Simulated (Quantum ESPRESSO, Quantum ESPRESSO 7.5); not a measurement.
# ordered Ga(1-x)Al(x)N in the cubic cell: a series in the share x of Al

Aim: how the results for ordered Ga(1-x)Al(x)N in the cubic cell change with the share x of Al.

Program: Quantum ESPRESSO 7.5. Level of theory: plane-wave DFT, PBE, GBRV ultrasoft pseudopotentials. Results are calculated unless marked as measured.

### Step 1. Starting point

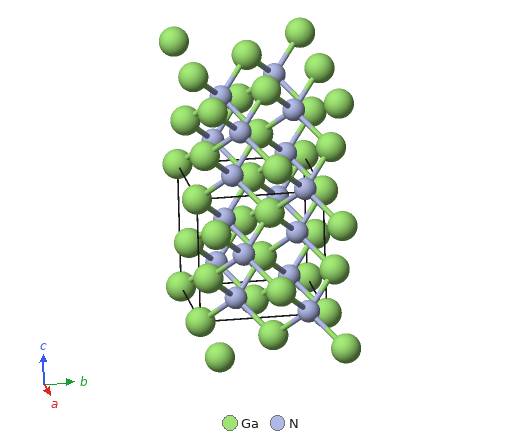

Start, viewed from the side, with the c axis up; gallium green, nitrogen light blue. 2×1×2 cells are drawn. Bonds to atoms that aren't drawn are left out. Some periodic images of atoms are drawn too.

As a file:

```cif
data_structure
_symmetry_space_group_name_H-M 'F-43m'
_symmetry_Int_Tables_number 216
_cell_length_a 4.5500
_cell_length_b 4.5500
_cell_length_c 4.5500
_cell_angle_alpha 90.000
_cell_angle_beta 90.000
_cell_angle_gamma 90.000
_cell_volume 94.20
loop_
_atom_site_label
_atom_site_type_symbol
_atom_site_symmetry_multiplicity
_atom_site_Wyckoff_symbol
_atom_site_fract_x
_atom_site_fract_y
_atom_site_fract_z
_atom_site_occupancy
Ga1 Ga 4 a 0.00000 0.00000 0.00000 1
N1 N 4 c 0.25000 0.75000 0.75000 1
```

Set-up: Conventional cubic cells; the three axes and the atoms relax, the angles stay right. pwcond (ikind = 0) gives the complex bands along [001] at three points across. Fixed occupations.

### Step 2. Variable-cell relaxation, 0

What the set-up leaves free in this member is relaxed.

m0.relax.in

```
&control
  prefix = 'm0.relax'
  outdir = './out'
  pseudo_dir = './pseudo'
  nstep = 60
  forc_conv_thr = 0.0004
  calculation = 'vc-relax'
/
&system
  ibrav = 0
  nat = 8
  ntyp = 2
  ecutwfc = 50
  ecutrho = 250
  occupations = 'fixed'
/
&electrons
  conv_thr = 1e-10
  mixing_beta = 0.6
  electron_maxstep = 120
/
&ions
/
&cell
  cell_dofree = 'xyz'
  press_conv_thr = 0.3
/
ATOMIC_SPECIES
  Ga  69.7230  ga_pbe_v1.4.uspp.F.UPF
  N   14.0070  n_pbe_v1.2.uspp.F.UPF
CELL_PARAMETERS angstrom
  4.55000000000000 0.00000000000000 0.00000000000000
  0.00000000000000 4.55000000000000 0.00000000000000
  0.00000000000000 0.00000000000000 4.55000000000000
ATOMIC_POSITIONS crystal
  Ga  0.000000000000 0.000000000000 0.000000000000
  Ga  0.500000000000 0.500000000000 0.000000000000
  Ga  0.500000000000 0.000000000000 0.500000000000
  Ga  0.000000000000 0.500000000000 0.500000000000
  N   0.250000000000 0.250000000000 0.250000000000
  N   0.750000000000 0.750000000000 0.250000000000
  N   0.750000000000 0.250000000000 0.750000000000
  N   0.250000000000 0.750000000000 0.750000000000
K_POINTS automatic
  4 4 4 0 0 0
```

Run with:

```console
$ OMP_NUM_THREADS=1 mpirun -n 4 pw.x -nk 4 -in m0.relax.in > m0.relax.out
```

Output:

```text
Program PWSCF v.7.5 starts
[citation notice left out]

     Parallel version (MPI & OpenMP), running on       4 processor cores
     Number of MPI processes:                 4
     Threads/MPI process:                     1

     MPI processes distributed on     1 nodes
[...]
Current dimensions of program PWSCF are:
     Max number of different atomic species (ntypx) = 10
     Max number of k-points (npk) =  40000
     Max angular momentum in pseudopotentials (lmaxx) =  4
     Found identity + ( -0.5000 -0.5000  0.0000) symmetry
     This is a supercell, fractional translations are disabled
     Message from routine setup:
     using ibrav=0 with symmetry is DISCOURAGED, use correct ibrav instead

     K-points division:     npool     =       4
     Subspace diagonalization in iterative solution of the eigenvalue problem:
     a serial algorithm will be used

     G-vector sticks info
     --------------------
     sticks:   dense  smooth     PW     G-vecs:    dense   smooth      PW
     Sum        1481    1185    349                42499    30551    4945

     Using Slab Decomposition

     bravais-lattice index     =            0
     lattice parameter (alat)  =       8.5983  a.u.
     unit-cell volume          =     635.6686 (a.u.)^3
     number of atoms/cell      =            8
     number of atomic types    =            2
     number of electrons       =        96.00
     number of Kohn-Sham states=           48
     kinetic-energy cutoff     =      50.0000  Ry
     charge density cutoff     =     250.0000  Ry
     scf convergence threshold =      1.0E-10
     mixing beta               =       0.6000
     number of iterations used =            8  plain     mixing
     energy convergence thresh.=      1.0E-04
     force convergence thresh. =      4.0E-04
     press convergence thresh. =      3.0E-01
     Exchange-correlation= SLA  PW   PBE  PBE
                           (   1   4   3   4   0   0   0)
     nstep                     =           60

     celldm(1)=   8.598254  celldm(2)=   0.000000  celldm(3)=   0.000000
     celldm(4)=   0.000000  celldm(5)=   0.000000  celldm(6)=   0.000000

     crystal axes: (cart. coord. in units of alat)
               a(1) = (   1.000000   0.000000   0.000000 )
               a(2) = (   0.000000   1.000000   0.000000 )
               a(3) = (   0.000000   0.000000   1.000000 )

     reciprocal axes: (cart. coord. in units 2 pi/alat)
               b(1) = (  1.000000  0.000000  0.000000 )
               b(2) = (  0.000000  1.000000  0.000000 )
               b(3) = (  0.000000  0.000000  1.000000 )

     PseudoPot. # 1 for Ga read from file:
     ./pseudo/ga_pbe_v1.4.uspp.F.UPF
     Pseudo is Ultrasoft + core correction, Zval = 19.0
     Generated by new atomic code, or converted to UPF format
     Using radial grid of  871 points,  6 beta functions with:
                l(1) =   0
                l(2) =   0
                l(3) =   1
                l(4) =   1
                l(5) =   2
                l(6) =   2
     Q(r) pseudized with  8 coefficients,  rinner =    1.250   1.250   1.250
                                                       1.250   1.250

     PseudoPot. # 2 for N  read from file:
     ./pseudo/n_pbe_v1.2.uspp.F.UPF
     Pseudo is Ultrasoft + core correction, Zval =  5.0
     Generated by new atomic code, or converted to UPF format
     Using radial grid of  729 points,  4 beta functions with:
                l(1) =   0
                l(2) =   0
                l(3) =   1
                l(4) =   1
     Q(r) pseudized with  8 coefficients,  rinner =    0.900   0.900   0.900

     atomic species   valence    mass     pseudopotential
     Ga               19.00    69.72300     Ga( 1.00)
     N                 5.00    14.00700     N ( 1.00)

     24 Sym. Ops. (no inversion) found

   Cartesian axes

     site n.     atom                  positions (alat units)
         1        Ga     tau(   1) = (   0.0000000   0.0000000   0.0000000  )
         2        Ga     tau(   2) = (   0.5000000   0.5000000   0.0000000  )
         3        Ga     tau(   3) = (   0.5000000   0.0000000   0.5000000  )
         4        Ga     tau(   4) = (   0.0000000   0.5000000   0.5000000  )
         5        N      tau(   5) = (   0.2500000   0.2500000   0.2500000  )
         6        N      tau(   6) = (   0.7500000   0.7500000   0.2500000  )
         7        N      tau(   7) = (   0.7500000   0.2500000   0.7500000  )
         8        N      tau(   8) = (   0.2500000   0.7500000   0.7500000  )

     number of k points=    10
                       cart. coord. in units 2pi/alat
        k(    1) = (   0.0000000   0.0000000   0.0000000), wk =   0.0312500
        k(    2) = (   0.0000000   0.0000000   0.2500000), wk =   0.1875000
        k(    3) = (   0.0000000   0.0000000  -0.5000000), wk =   0.0937500
        k(    4) = (   0.0000000   0.2500000   0.2500000), wk =   0.3750000
        k(    5) = (   0.0000000   0.2500000  -0.5000000), wk =   0.3750000
        k(    6) = (   0.0000000  -0.5000000  -0.5000000), wk =   0.0937500
        k(    7) = (   0.2500000   0.2500000   0.2500000), wk =   0.2500000
        k(    8) = (   0.2500000   0.2500000  -0.5000000), wk =   0.3750000
        k(    9) = (   0.2500000  -0.5000000  -0.5000000), wk =   0.1875000
        k(   10) = (  -0.5000000  -0.5000000  -0.5000000), wk =   0.0312500

     Dense  grid:    42499 G-vectors     FFT dimensions: (  45,  45,  45)

     Smooth grid:    30551 G-vectors     FFT dimensions: (  40,  40,  40)

     Estimated max dynamical RAM per process >      80.18 MB

     Estimated total dynamical RAM >     289.60 MB

     Initial potential from superposition of free atoms

     starting charge      92.0000, renormalised to      96.0000
     Starting wfcs are   64 randomized atomic wfcs

     total cpu time spent up to now is        1.1 secs

     per-process dynamical memory:    50.5 Mb

     Self-consistent Calculation

     iteration #  1     ecut=    50.00 Ry     beta= 0.60
     Davidson diagonalization with overlap
     ethr =  1.00E-02,  avg # of iterations =  2.5

     total cpu time spent up to now is        2.1 secs

     total energy              =   -1731.71664677 Ry
     estimated scf accuracy    <      19.81610218 Ry

     iteration #  2     ecut=    50.00 Ry     beta= 0.60
[...]
total energy              =   -1740.70335410 Ry
     estimated scf accuracy    <      11.08023663 Ry

     iteration #  3     ecut=    50.00 Ry     beta= 0.60
[...]
total energy              =   -1742.14124557 Ry
[...]
l(3) =   1
                l(4) =   1
     Q(r) pseudized with  8 coefficients,  rinner =    0.900   0.900   0.900

     atomic species   valence    mass     pseudopotential
     Ga               19.00    69.72300     Ga( 1.00)
     N                 5.00    14.00700     N ( 1.00)

     24 Sym. Ops. (no inversion) found

   Cartesian axes

     site n.     atom                  positions (alat units)
         1        Ga     tau(   1) = (   0.0000000   0.0000000   0.0000000  )
         2        Ga     tau(   2) = (   0.4998580   0.4998580   0.0000000  )
         3        Ga     tau(   3) = (   0.4998580   0.0000000   0.4998580  )
         4        Ga     tau(   4) = (   0.0000000   0.4998580   0.4998580  )
         5        N      tau(   5) = (   0.2499290   0.2499290   0.2499290  )
         6        N      tau(   6) = (   0.7497870   0.7497870   0.2499290  )
         7        N      tau(   7) = (   0.7497870   0.2499290   0.7497870  )
         8        N      tau(   8) = (   0.2499290   0.7497870   0.7497870  )

     number of k points=    10
                       cart. coord. in units 2pi/alat
        k(    1) = (   0.0000000   0.0000000   0.0000000), wk =   0.0312500
        k(    2) = (   0.0000000   0.0000000   0.2500710), wk =   0.1875000
        k(    3) = (   0.0000000   0.0000000  -0.5001420), wk =   0.0937500
        k(    4) = (   0.0000000   0.2500710   0.2500710), wk =   0.3750000
        k(    5) = (   0.0000000   0.2500710  -0.5001420), wk =   0.3750000
        k(    6) = (   0.0000000  -0.5001420  -0.5001420), wk =   0.0937500
        k(    7) = (   0.2500710   0.2500710   0.2500710), wk =   0.2500000
        k(    8) = (   0.2500710   0.2500710  -0.5001420), wk =   0.3750000
        k(    9) = (   0.2500710  -0.5001420  -0.5001420), wk =   0.1875000
        k(   10) = (  -0.5001420  -0.5001420  -0.5001420), wk =   0.0312500

     Dense  grid:    42379 G-vectors     FFT dimensions: (  45,  45,  45)

     Smooth grid:    30551 G-vectors     FFT dimensions: (  40,  40,  40)

     Estimated max dynamical RAM per process >      80.67 MB

     Estimated total dynamical RAM >     291.64 MB

     Initial potential from superposition of free atoms

     starting charge      92.0000, renormalised to      96.0000
     Starting wfcs are   64 randomized atomic wfcs

     total cpu time spent up to now is       24.2 secs

     per-process dynamical memory:    69.8 Mb

     Self-consistent Calculation

     iteration #  1     ecut=    50.00 Ry     beta= 0.60
     Davidson diagonalization with overlap
     ethr =  1.00E-06,  avg # of iterations = 11.9

     total cpu time spent up to now is       27.4 secs

     total energy              =   -1729.51189414 Ry
     estimated scf accuracy    <      22.65352743 Ry

[...]
iteration # 14     ecut=    50.00 Ry     beta= 0.60
[...]
End of self-consistent calculation

          k = 0.0000 0.0000 0.0000 (  3791 PWs)   bands (ev):

   -82.3332 -82.3332 -82.3332 -82.3325 -82.3325 -82.3325 -82.3325 -82.3325
   -82.3325 -82.3321 -82.3321 -82.3321  -5.3142  -4.3348  -4.3348  -4.3348
    -3.0136  -3.0136  -3.0136  -2.9305  -2.9305  -2.9305  -2.7330  -2.7330
    -2.7330  -2.7330  -2.7330  -2.7330  -2.7186  -2.7186  -2.6472  -2.6472
    -2.6472  -1.0428  -1.0428  -1.0428   4.3665   4.3665   4.3665   7.7755
     7.7755   7.7755   7.7755   7.7755   7.7755  10.3833  10.3833  10.3833

          k = 0.0000 0.0000 0.2501 (  3811 PWs)   bands (ev):

   -82.3331 -82.3331 -82.3329 -82.3327 -82.3327 -82.3326 -82.3326 -82.3325
   -82.3325 -82.3322 -82.3322 -82.3321  -5.1030  -4.3959  -4.3330  -4.3330
    -2.9766  -2.9766  -2.9495  -2.9039  -2.9039  -2.9034  -2.7964  -2.7964
    -2.7785  -2.7785  -2.7304  -2.7295  -2.7295  -2.7082  -2.6677  -2.6677
    -2.6577  -1.6509  -0.9111  -0.9111   4.5442   4.5442   5.2353   7.2903
     7.2903   7.3098   7.3098   8.1007   8.1007   8.8852   9.9234   9.9234

          k = 0.0000 0.0000-0.5001 (  3804 PWs)   bands (ev):

   -82.3329 -82.3329 -82.3328 -82.3328 -82.3326 -82.3326 -82.3325 -82.3325
   -82.3323 -82.3323 -82.3323 -82.3323  -4.6644  -4.6644  -4.3312  -4.3312
    -2.8818  -2.8818  -2.8818  -2.8818  -2.8731  -2.8731  -2.8534  -2.8534
    -2.8523  -2.8523  -2.7108  -2.7108  -2.7076  -2.7076  -2.6829  -2.6829
    -2.5054  -2.5054  -0.7825  -0.7825   4.7817   4.7817   6.8135   6.8135
     6.8796   6.8796   6.9709   6.9709   8.9484   8.9484   8.9484   8.9484

          k = 0.0000 0.2501 0.2501 (  3784 PWs)   bands (ev):

   -82.3330 -82.3329 -82.3329 -82.3327 -82.3325 -82.3325 -82.3325 -82.3325
   -82.3324 -82.3324 -82.3323 -82.3320  -4.9337  -4.3868  -4.3868  -4.3425
    -2.9716  -2.9613  -2.9031  -2.8836  -2.8836  -2.8400  -2.8400  -2.8176
    -2.7767  -2.7750  -2.7668  -2.7668  -2.7335  -2.6902  -2.6823  -2.6692
    -2.6692  -1.4361  -1.4361  -0.8965   4.6221   5.0480   5.0480   6.2785
     7.4835   7.4835   7.7066   8.0669   8.0669   8.2867   9.3948  10.1821

          k = 0.0000 0.2501-0.5001 (  3782 PWs)   bands (ev):

   -82.3329 -82.3329 -82.3327 -82.3327 -82.3327 -82.3327 -82.3323 -82.3323
   -82.3323 -82.3323 -82.3322 -82.3322  -4.5971  -4.5971  -4.3649  -4.3649
    -2.9162  -2.9162  -2.9004  -2.9004  -2.8986  -2.8986  -2.8378  -2.8378
    -2.7897  -2.7897  -2.7379  -2.7379  -2.7065  -2.7065  -2.6916  -2.6916
    -2.2852  -2.2852  -1.0561  -1.0561   4.7231   4.7231   6.2039   6.2039
     6.4908   6.4908   8.2780   8.2780   8.3350   8.3350   9.3659   9.3659

          k = 0.0000-0.5001-0.5001 (  3836 PWs)   bands (ev):

   -82.3329 -82.3329 -82.3329 -82.3329 -82.3326 -82.3326 -82.3326 -82.3326
   -82.3323 -82.3323 -82.3323 -82.3323  -4.4643  -4.4643  -4.4643  -4.4643
    -2.9216  -2.9216  -2.9216  -2.9216  -2.8760  -2.8760  -2.8760  -2.8760
    -2.7314  -2.7314  -2.7314  -2.7314  -2.7253  -2.7253  -2.7253  -2.7253
    -1.7059  -1.7059  -1.7059  -1.7059   5.1579   5.1579   5.1579   5.1579
     7.2191   7.2191   7.2191   7.2191   9.3905   9.3905   9.3905   9.3905

[...]
highest occupied level (ev):    10.3833

!    total energy              =   -1742.20162958 Ry
     estimated scf accuracy    <          2.5E-11 Ry

     The total energy is the sum of the following terms:
     one-electron contribution =   -1362.50241095 Ry
     hartree contribution      =     730.91918379 Ry
     xc contribution           =    -216.17137217 Ry
     ewald contribution        =    -894.44703025 Ry

     convergence has been achieved in  14 iterations

     Forces acting on atoms (cartesian axes, Ry/au):

     atom    1 type  1   force =     0.00000000    0.00000000    0.00000000
     atom    2 type  1   force =     0.00000000    0.00000000    0.00000000
     atom    3 type  1   force =     0.00000000    0.00000000    0.00000000
     atom    4 type  1   force =     0.00000000    0.00000000    0.00000000
     atom    5 type  2   force =     0.00000005    0.00000005    0.00000005
     atom    6 type  2   force =    -0.00000005   -0.00000005    0.00000005
     atom    7 type  2   force =    -0.00000005    0.00000005   -0.00000005
     atom    8 type  2   force =     0.00000005   -0.00000005   -0.00000005

     Total force =     0.000000     Total SCF correction =     0.000000
     SCF correction compared to forces is large: reduce conv_thr to get better values

     Computing stress (Cartesian axis) and pressure

          total   stress  (Ry/bohr**3)                   (kbar)     P=       -0.25
  -0.00000168   0.00000000   0.00000000           -0.25        0.00        0.00
   0.00000000  -0.00000168   0.00000000            0.00       -0.25        0.00
   0.00000000   0.00000000  -0.00000168            0.00        0.00       -0.25

[...]
=------------------------------------------------------------------------------=
   JOB DONE.
=------------------------------------------------------------------------------=
```

The job ended after 43 s (4 MPI ranks of Arm Neoverse V1, shared host; peak memory 0.45 GiB; 2.9 min of CPU time).

Little changed from the start: no atom moved by 0.005 Å and no cell edge by 0.1 %.

 The last row is no step: it is a fresh SCF in the final cell with a new plane-wave basis, +0 meV from the row before.

Numbers from this step:

- free energy: -23703.8607 eV
- valence top, on the run's zero: 10.38 eV

(Part 1 of 7 ends here.)

[Logs are printed without paths, hosts, clocks, repeated set-up lines and the standing remarks that a program may print on its own settings, such as how far it seeks lower states.]

[Hosts, paths, dates, database ids (printed as entryN), source tags and the programs' standing remarks are cut or masked in the printed files.]

[Maps of the electrostatic potential energy from the unnamed code leave out the sawtooth potential of an applied field or a dipole correction, so their vacuum need not be flat; planar profiles and work functions include it.]
